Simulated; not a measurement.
# Si₂H₇ radical: a reaction over two bond lengths, part 2 of 2

Aim: map the energy of the system H₆Si₂ + H, spin multiplicity 2 over two coordinates, and find its wells, ridges and stiffness.

UKS PBE0-D4/def2-SVP.

## Step 5: Point (0.726 Å, 3.078 Å)

File input.yaml:

```yaml
crystal:
  periodic: [false, false, false]
  atoms:
    - { symbol: H, position_ang: [-2.320538, 0.547144, 2.102894] }
    - { symbol: Si, position_ang: [0.207667, -0.266372, 0.547113] }
    - { symbol: Si, position_ang: [0.927374, 0.021865, -1.651361] }
    - { symbol: H, position_ang: [-2.792846, 0.622606, 2.649069] }
    - { symbol: H, position_ang: [0.917096, 0.48726, 1.627313] }
    - { symbol: H, position_ang: [-0.162483, -1.645152, 0.994365] }
    - { symbol: H, position_ang: [1.016984, 1.488923, -1.923346] }
    - { symbol: H, position_ang: [2.272373, -0.623296, -1.789195] }
    - { symbol: H, position_ang: [-0.065525, -0.632875, -2.55675] }
magnetization:
  spin_polarized: true
  initial_magnetization: 1
basis:
  gaussian: { orbitals: def2-SVP }
hamiltonian:
  xc: pbe0
  dispersion: d4
output:
  forces: true
relax:
  f_tol: 0.02
  max_steps: 50
  escape_saddle: false
  constraints: [{ distance: [0, 3] }, { distance: [0, 1] }]
```

Command:

```sh
dft run input.yaml --threads 1 --pin off --max-ram 2560MiB --backend cpu --events-out ev --progress --plain --runs-dir out
```

Log:

```text
Warning: RAYON_NUM_THREADS=1 ignored (pool sized by the plan → 1); use --threads N
The last accepted step is kept in <dir> (removed where the run ends without a failure and the disk answers)
Engine: dft, x86_64-unknown-linux-gnu
Functional definition: PBE0
  parameter a = 0.25
  parameter kappa = 0.804
  parameter beta = 0.06672455060314922
  exchange = (1 - a)*pbe_x(kappa = kappa, mu = beta*pi^2/3) + a*exact_x
  correlation = pbe_c(beta = beta)
729 factors; integrals over basis functions are off by at most 2.2e-4 eV
mean field evaluation 1: about -15854.5133 eV, gradient 6.2e0 eV
mean field evaluation 2: about -15854.8271 eV, gradient 1.6e0 eV
mean field evaluation 4: about -15854.8513 eV, gradient 1.4e-1 eV
mean field evaluation 8: about -15854.8485 eV, gradient 5.5e-3 eV
mean field -15854.84852855 eV, -582.6549366220 hartree, gradient 2.4e-5 eV, S^2 0.754428; 0 other end points of the search recorded, 0 dependent functions left out
the calculation of the forces begins
reference -15854.84855707 eV, -582.6549376702 hartree; 18, 17 occupied and 53, 54 virtual orbitals, 729 factors
relax step   1: F+E_penalty+E_count = -15854.96925904 eV  Δ(F+E_penalty+E_count) = +0.000e0 eV  max|allowed force component| = 3.972e-1 eV/Å  Δτ_max = 0.0000 Å  (24 SCF iters, accepted)
  distance H 0 - H 3 held at 0.726000 Å   reaction = -1.3591e0 eV/Å
  distance H 0 - Si 1 held at 3.078000 Å   reaction = +1.8285e-1 eV/Å
these checks for a lower state are left out or cut short: starts, cluster_reference, orbital_swaps, neighbouring_geometries, increment
729 factors; integrals over basis functions are off by at most 2.1e-4 eV
mean field evaluation 16: about -15854.8768 eV, gradient 4.7e-2 eV
mean field -15854.87393395 eV, -582.6558702533 hartree, gradient 7.3e-5 eV, S^2 0.753678; 0 other end points of the search recorded, 0 dependent functions left out
the calculation of the forces begins
reference -15854.87396234 eV, -582.6558712964 hartree; 18, 17 occupied and 53, 54 virtual orbitals, 729 factors
relax step   2: F+E_penalty+E_count = -15854.99422451 eV  Δ(F+E_penalty+E_count) = -2.497e-2 eV  max|allowed force component| = 1.516e-1 eV/Å  Δτ_max = 0.1153 Å  (23 SCF iters, accepted)
  distance H 0 - H 3 held at 0.726000 Å   reaction = -1.4730e0 eV/Å
  distance H 0 - Si 1 held at 3.078000 Å   reaction = -7.8396e-2 eV/Å
these checks for a lower state are left out or cut short: starts, cluster_reference, orbital_swaps, neighbouring_geometries, increment
729 factors; integrals over basis functions are off by at most 2.1e-4 eV
mean field -15854.88001271 eV, -582.6560936436 hartree, gradient 1.8e-5 eV, S^2 0.753805; 0 other end points of the search recorded, 0 dependent functions left out
the calculation of the forces begins
reference -15854.88004118 eV, -582.6560946895 hartree; 18, 17 occupied and 53, 54 virtual orbitals, 729 factors
relax step   3: F+E_penalty+E_count = -15855.00044226 eV  Δ(F+E_penalty+E_count) = -6.218e-3 eV  max|allowed force component| = 3.941e-2 eV/Å  Δτ_max = 0.0462 Å  (24 SCF iters, accepted)
  distance H 0 - H 3 held at 0.726000 Å   reaction = -1.4356e0 eV/Å
  distance H 0 - Si 1 held at 3.078000 Å   reaction = +6.1295e-3 eV/Å
these checks for a lower state are left out or cut short: starts, cluster_reference, orbital_swaps, neighbouring_geometries, increment
729 factors; integrals over basis functions are off by at most 2.1e-4 eV
mean field -15854.88081364 eV, -582.6561230770 hartree, gradient 7.9e-6 eV, S^2 0.753766; 0 other end points of the search recorded, 0 dependent functions left out
the calculation of the forces begins
reference -15854.88084213 eV, -582.6561241240 hartree; 18, 17 occupied and 53, 54 virtual orbitals, 729 factors
relax step   4: F+E_penalty+E_count = -15855.00128276 eV  Δ(F+E_penalty+E_count) = -8.405e-4 eV  max|allowed force component| = 1.385e-2 eV/Å  Δτ_max = 0.0158 Å  (22 SCF iters, accepted)
  distance H 0 - H 3 held at 0.726000 Å   reaction = -1.4354e0 eV/Å
  distance H 0 - Si 1 held at 3.078000 Å   reaction = +7.0669e-3 eV/Å
these checks for a lower state are left out or cut short: starts, cluster_reference, orbital_swaps, neighbouring_geometries, increment
729 factors; integrals over basis functions are off by at most 2.1e-4 eV
mean field evaluation 32: about -15854.8841 eV, gradient 1.9e-3 eV
mean field -15854.88143967 eV, -582.6561460833 hartree, gradient 1.7e-5 eV, S^2 0.753693; 0 other end points of the search recorded, 0 dependent functions left out
the calculation of the forces begins
reference -15854.88146821 eV, -582.6561471322 hartree; 18, 17 occupied and 53, 54 virtual orbitals, 729 factors
relax step   5: F+E_penalty+E_count = -15855.00190051 eV  Δ(F+E_penalty+E_count) = -6.177e-4 eV  max|allowed force component| = 1.603e-2 eV/Å  Δτ_max = 0.0206 Å  (23 SCF iters, accepted)
  distance H 0 - H 3 held at 0.726000 Å   reaction = -1.4433e0 eV/Å
  distance H 0 - Si 1 held at 3.078000 Å   reaction = -9.3123e-3 eV/Å
729 factors; integrals over basis functions are off by at most 2.1e-4 eV
mean field -15854.88143967 eV, -582.6561460833 hartree, gradient 1.7e-5 eV, S^2 0.753693; 1 other end points of the search recorded, 0 dependent functions left out
the calculation of the forces begins
reference -15854.88146821 eV, -582.6561471322 hartree; 18, 17 occupied and 53, 54 virtual orbitals, 729 factors
Total energy: -15855.00192905 eV, -582.6605739865 hartree
Atom 0 at    -2.360210     0.547923     2.167978 Å, force     0.947043    -0.161996    -1.059468 eV/Å
Atom 1 at     0.136568    -0.229597     0.544511 Å, force     0.006217    -0.003310     0.001185 eV/Å
Atom 2 at     0.942901     0.007282    -1.628466 Å, force    -0.016029     0.011093    -0.009945 eV/Å
Atom 3 at    -2.841899     0.630947     2.704783 Å, force    -0.959524     0.164897     1.070983 eV/Å
Atom 4 at     0.940868     0.474726     1.590587 Å, force     0.000945     0.002159    -0.001481 eV/Å
Atom 5 at    -0.130919    -1.640626     0.962458 Å, force    -0.000942    -0.001184    -0.002517 eV/Å
Atom 6 at     1.046875     1.463799    -1.948778 Å, force     0.002633    -0.004848     0.000787 eV/Å
Atom 7 at     2.287907    -0.621851    -1.818709 Å, force     0.014441    -0.006697    -0.001881 eV/Å
Atom 8 at    -0.021989    -0.632501    -2.574262 Å, force     0.005215    -0.000113     0.002337 eV/Å
Dipole moment:     0.014991    -0.004315    -0.011253 e Å
```

Run time: 11 s. Hardware: 1 thread of Intel Xeon 6975P-C (Granite Rapids), shared host; peak memory 0.18 GiB.

Energy on the map's scale: −10 kcal/mol.

## Step 6: The map

144 points were computed. Energies in kcal/mol, from a guessed transition structure relaxed with its forming and breaking bonds held:

```tsv
distance H1–Si2 (bond that breaks) (Å) ↓, distance H1–H4 (bond that forms) (Å) →	0.666	0.726	0.808	0.903	1.005	1.114	1.229	1.348	1.472	1.600	1.731	1.866
3.078	−5	−10	−9	−4	5	16	28	41	53	63	71	76
2.876	−5	−9	−9	−4	4	15	28	40	51	60	67	72
2.679	−5	−9	−9	−4	4	15	26	38	48	56	63	67
2.487	−4	−8	−9	−4	4	14	24	35	43	50	56	59
2.301	−3	−7	−8	−4	3	12	21	30	37	43	47	49
2.122	0	−5	−6	−4	2	10	17	24	29	33	36	37
1.950	3	−2	−4	−3	1	7	12	17	21	23	25	26
1.786	8	2	−1	−1	1	5	8	11	13	14	15	15
1.633	16	9	5	3	3	4	5	6	7	7	7	8
1.492	27	20	14	10	8	7	7	6	6	6	5	5
1.368	43	35	28	23	19	16	14	13	12	11	10	9
1.278	60	52	44	38	33	29	26	24	22	21	20	19
```

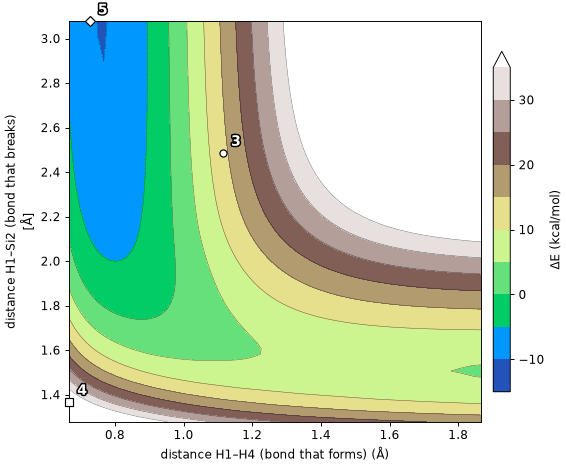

The map; numbers mark the steps of this session that print a point's run. In the figure: filled contours, one colour for all values above the top of the scale. Between grid points the surface is interpolated.

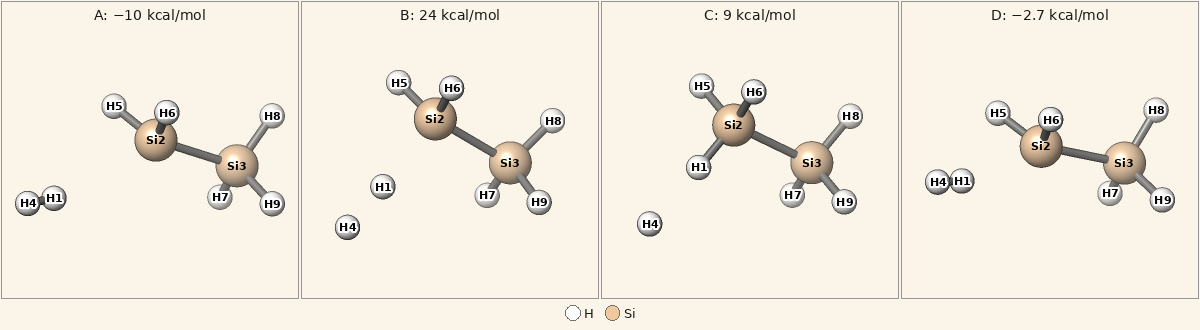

Structures on the grid, at one scale: A at (0.726 Å, 3.078 Å); B at (1.348 Å, 2.122 Å); C at (1.866 Å, 1.368 Å); D at (0.666 Å, 2.301 Å).

The dipole moment (D) at each point:

```tsv
distance H1–Si2 (bond that breaks) (Å) ↓, distance H1–H4 (bond that forms) (Å) →	0.666	0.726	0.808	0.903	1.005	1.114	1.229	1.348	1.472	1.600	1.731	1.866
3.078	0.08	0.09	0.15	0.24	0.32	0.44	0.59	0.78	1.01	1.12	1.13	1.08
2.876	0.02	0.06	0.11	0.25	0.37	0.52	0.72	0.96	1.22	1.37	1.41	1.39
2.679	0.06	0.02	0.08	0.26	0.43	0.61	0.84	1.13	1.38	1.53	1.62	1.65
2.487	0.14	0.10	0.03	0.25	0.43	0.67	0.94	1.23	1.46	1.62	1.70	1.75
2.301	0.27	0.21	0.05	0.24	0.45	0.71	0.99	1.25	1.45	1.55	1.59	1.59
2.122	0.43	0.36	0.13	0.20	0.46	0.72	0.98	1.18	1.29	1.32	1.30	1.26
1.950	0.67	0.53	0.27	0.15	0.43	0.69	0.89	1.01	1.04	1.02	0.97	0.92
1.786	0.92	0.74	0.36	0.11	0.38	0.61	0.75	0.80	0.78	0.72	0.66	0.60
1.633	1.16	0.91	0.44	0.11	0.37	0.54	0.61	0.61	0.55	0.47	0.39	0.33
1.492	1.40	1.07	0.54	0.12	0.37	0.48	0.49	0.44	0.36	0.26	0.18	0.12
1.368	1.59	1.23	0.66	0.18	0.42	0.45	0.41	0.33	0.21	0.10	0.02	0.07
1.278	1.76	1.36	0.77	0.25	0.44	0.48	0.38	0.25	0.12	0.04	0.12	0.19
```

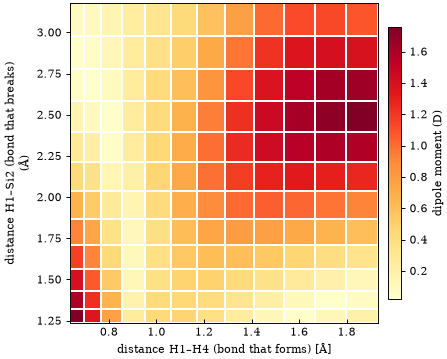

The dipole moment over the grid. In the figure: one coloured cell a grid point.

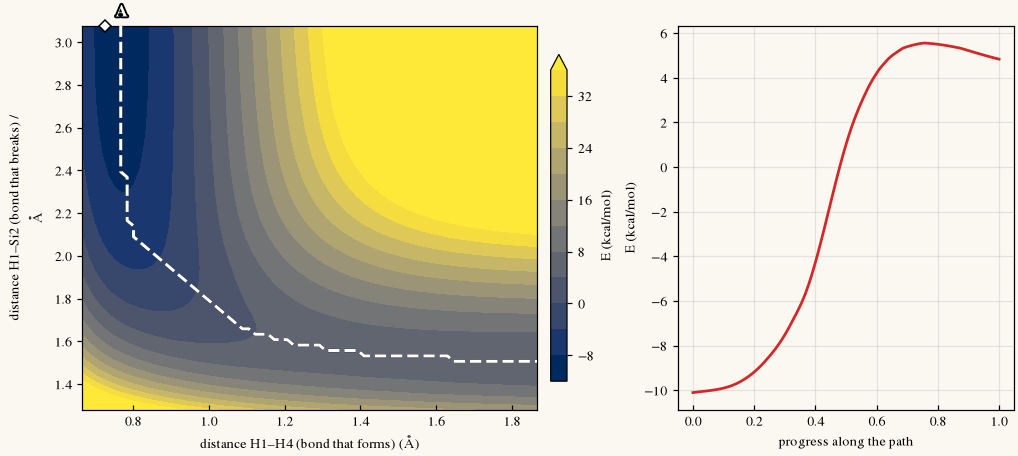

The easiest path on the interpolated surface, from A. The picture shows filled contours, a line along the lowest path, one colour for all values above the top of the scale, the energy along the path at the right. Between grid points the surface is interpolated.

## Step 7: Outcome

This closing draws on all 2 parts.

| quantity | value |
| --- | --- |
| lowest point | (0.726 Å, 3.078 Å), −10 kcal/mol |
| highest computed point | (1.866 Å, 3.078 Å), 86 kcal/mol above the lowest |
| dipole moment (D) | 0.02 at (0.666 Å, 2.876 Å) to 1.76 at (0.666 Å, 1.278 Å); 0.09 at the lowest point |
| time for the whole task | 24 min on 1 thread, shared host |

What this shows: The lowest computed point is at (0.726 Å, 3.078 Å), −10 kcal/mol from a guessed transition structure relaxed with its forming and breaking bonds held. It lies at the edge of the scanned range, so the true minimum may lie outside. The highest computed point, (1.866 Å, 3.078 Å), lies 86 kcal/mol above the lowest. Two valleys reach the map's edge, at (0.726 Å, 3.078 Å) and at (1.866 Å, 1.492 Å). On the interpolated surface the pass between them lies about 16 kcal/mol above the first of these points and 0.72 kcal/mol above the second.
